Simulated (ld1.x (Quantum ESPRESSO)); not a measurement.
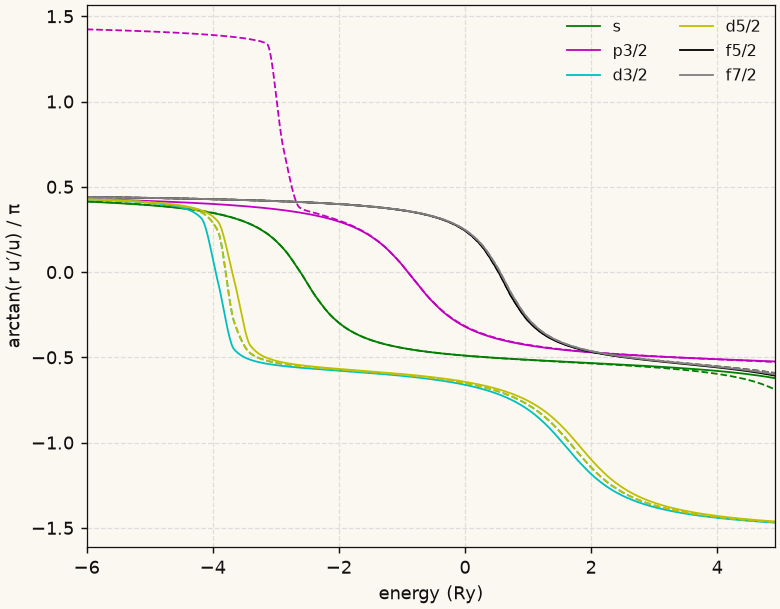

Unwrapped phase arctan(r u′/u) in units of π against energy, all-electron (solid) and pseudo (dashed); the pseudo phase is matched to the all-electron one at the reference energy. Here u = r R(r).

Input of ld1.x (Quantum ESPRESSO) 7.5:

```
 &input
   title='At', zed=85., rel=2, dft='BP', iswitch=3,
   config='[Xe] 4f14 5d10 5f-2 6s2 6p4', rel_dist='average',
   nld=7, rlderiv=2.15, eminld=-6.0, emaxld=5.0, deld=0.02
 /
 &inputp
   pseudotype=2, tm=.true., lloc=2,
   nlcc=.false.,
   file_pseudopw='At.UPF', file_wfcaegen='ae.wfc', file_wfcncgen='nc.wfc', file_beta='beta', file_chi='chi'
 /
4
6S  1  0   2.00   0.00  1.50  1.50  0.0
6P  2  1   4.00   0.00  1.95  1.95  0.0
5F  4  3  -2.00   0.15  1.70  1.70  0.0
5D  3  2  10.00   0.00  1.05  1.05  0.0
 &test
   configts(1)='5d10 6s2 6p4'
 /
```

Command:
```bash
ld1.x < At.in > At.out
```

Functional and relativity: BP86, fully relativistic.

**Give the range of good agreement (0.05 rad in phase) for each channel.**

s: up to about 3.9 Ry; p3/2: from about -2.5 Ry upwards; d3/2: not judged, since its reference level lies on a steep step; d5/2: not judged, since its reference level lies on a steep step; f5/2: over the whole range drawn; f7/2: over the whole range drawn.

**List the energies at which the logarithmic derivative diverges. (There the phase passes a half-integer multiple of π.)**

s: all-electron at 0.4 Ry, pseudo at 0.3 Ry; p3/2: all-electron at 3.3 Ry, pseudo at -2.8 and 3.3 Ry; d3/2: all-electron at -3.5 Ry, pseudo at -3.3 Ry; d5/2: all-electron at -3.2 Ry, pseudo at -3.3 Ry; f5/2: all-electron at 2.5 Ry, pseudo at 2.6 Ry; f7/2: all-electron at 2.6 Ry, pseudo at 2.6 Ry.

The potential isn't sound: its ghost test gives ghost states below the valence levels: s at -97.2 eV, p3/2 at -39.0 eV, p1/2 at -18.6 eV; the pseudo-atom misses its own reference levels by up to 2.41 eV.

Run time: the run behind this took 11 s of wall time on one thread (processor not recorded).
